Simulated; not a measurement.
How methods differ on CH5B (BH2Me)

The species is CH5B (7 atoms), meant as a singlet with charge 0. SMILES: `[H]B([H])C`. Geometry: relaxed at GFN2-xTB.

```tsv
atom	x (Å)	y (Å)	z (Å)
B	0.4448	0.7811	0.0063
H	1.6149	0.7823	0.0090
H	-0.1297	1.7981	-0.0614
C	-0.3372	-0.5740	0.0397
H	-0.4056	-0.9294	-0.9911
H	-1.3583	-0.4963	0.4055
H	0.1709	-1.3619	0.5920
```

Each level gives the energy change with the B1–H2 bond stretched from 1.170 to 2.925 Å (eV). The values are calculated.

```
                       level                    kind  program  value (eV)  less FCI/STO-3G  CPU time (all runs)
   B3LYP/STO-3G (restricted)           global hybrid  unnamed        7.52            +2.03                1.7 s
    PBE0/STO-3G (restricted)           global hybrid  unnamed        7.83            +2.34                1.6 s
 wB97M-V/STO-3G (restricted)  range-separated hybrid  unnamed        8.16            +2.67                 27 s
  B2PLYP/STO-3G (restricted)           double hybrid  unnamed        7.36            +1.87                2.1 s
 RPA@PBE/STO-3G (restricted)                     RPA  unnamed        6.43            +0.94                2.4 s
CCSDT(Q)/STO-3G (restricted)   coupled cluster or CI  unnamed        5.50            +0.01               0.41 s
   CCSDT/STO-3G (restricted)   coupled cluster or CI  unnamed        5.50            +0.01               0.35 s
  CCSDTQ/STO-3G (restricted)   coupled cluster or CI  unnamed        5.49             0.00                6.3 s
                  FCI/STO-3G      exact in the basis  unnamed        5.49             0.00                 22 s
```

FCI/STO-3G is exact within its basis and frozen core, so for wave-function methods in that basis the difference is their error; functionals converge differently with the basis, so for them it is only a difference. The first shape isn't each level's own minimum. The values span 5.49 to 8.16 eV. All rows use very small basis sets, so none should be taken for the real molecule's value. Times are those of the runs behind each value, whatever else they computed, on shared processors: orders of magnitude only.

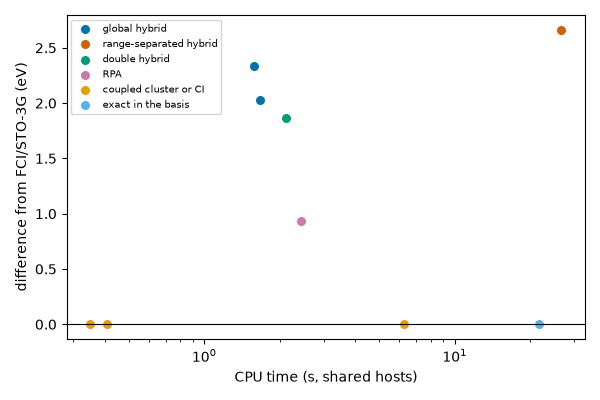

Difference from FCI/STO-3G against processor time, one point a level.

Cost: 18 timed runs behind this (inputs of 7 atoms) took 0.16 to 14 s of wall time each (median 1.1 s), on one thread of Arm Neoverse V2. Launch command of the longest: `dft run input.yaml --threads 1 --pin off --max-ram 2610MiB --events-out events.jsonl --progress --plain --runs-dir runs`. The hosts were shared, and the program was a development build.
